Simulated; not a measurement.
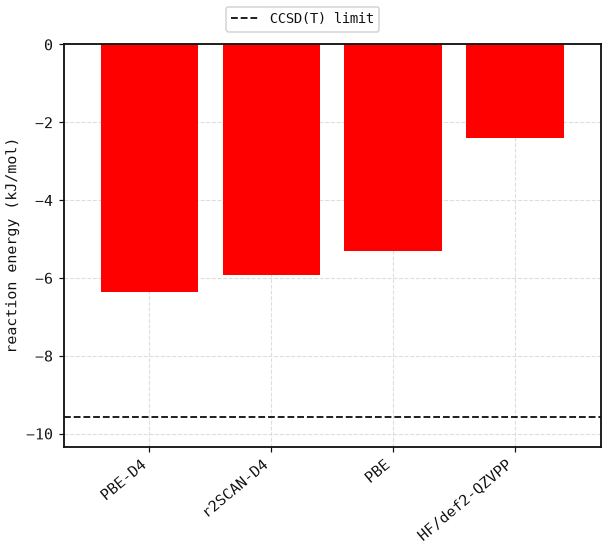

Electronic reaction energy of C₄H₉Cl (CCC(C)Cl) + HBr (Br) → C₄H₉Br (CCC(C)Br) + HCl (Cl) (SMILES in brackets) at several levels (functionals in def2-TZVPP unless a basis is named), isolated molecules at PBE0-D4 triple-zeta geometries, minima by their frequencies, no zero-point or thermal terms. The line is frozen-core CCSD(T) at the basis limit (MP2 extrapolated from triple and quadruple zeta, plus CCSD(T) less MP2 in a smaller set). No dispersion term is added to PBE.

What do zero-point energy and temperature add?

Answer. Zero-point change 0.4 kJ/mol; at 298.15 K and 1 bar the CCSD(T) limit plus thermal terms gives an enthalpy of reaction of −8.7 and a free energy of −8.5 kJ/mol (harmonic PBE0-D4 modes, ideal gas).

Give the values.

Answer.
```tsv
level	kJ/mol	less CCSD(T) limit
PBE-D4	−6.4	3.2
r2SCAN-D4	−5.9	3.6
PBE	−5.3	4.3
HF/def2-QZVPP	−2.4	7.2
CCSD(T) limit	−9.6	0.0
```

Caveats: no scalar relativity up to krypton; outer-core shells are correlated without core-valence functions, which makes the correlated values less sure; one conformer of each flexible molecule.
